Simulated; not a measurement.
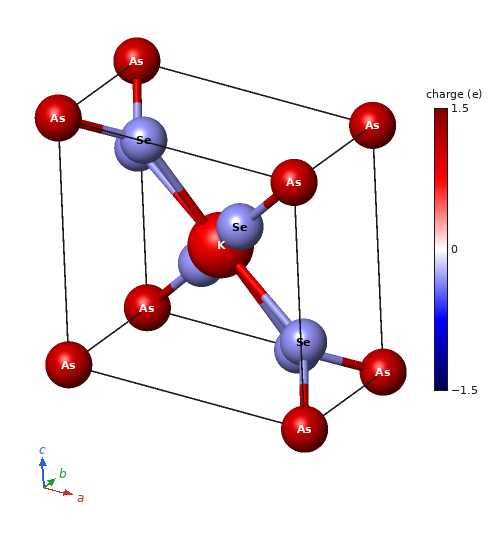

Crystal structure, ball-and-stick style, seen slightly off an axis. Lines trace the edges of the simulation cell. The atoms of this KAsSe6 cell are coloured by their Bader charge.

Run with an electronic-structure code, DFT, PAW plane waves, PBE and these settings: a cutoff energy of 420 eV, a 5×5×5 k-point grid, cold smearing of 0.025 eV, no spin polarisation. The pressure of the cell is 11 GPa.

Q: Describe the charge distribution among the elements.

A: Most positive: As; most negative: Se. Charges: about K +0.8 e; As +1.0 e; Se -0.3 e.

The structure is a generated cell, made by putting these elements into a known structure type (the compound may or may not exist in this form); no relaxation was done. The program was used for an electronic-structure calculation on it.

At this level of theory the cell isn't at rest (compressed, at 11 GPa and force components up to 2.3 eV/Å), so its distances can differ from those at equilibrium, the more so the softer the solid.

Timing: the run behind this (8 atoms in its input) needed 93 s (wall time) on one thread (processor not recorded). The program was a development build.
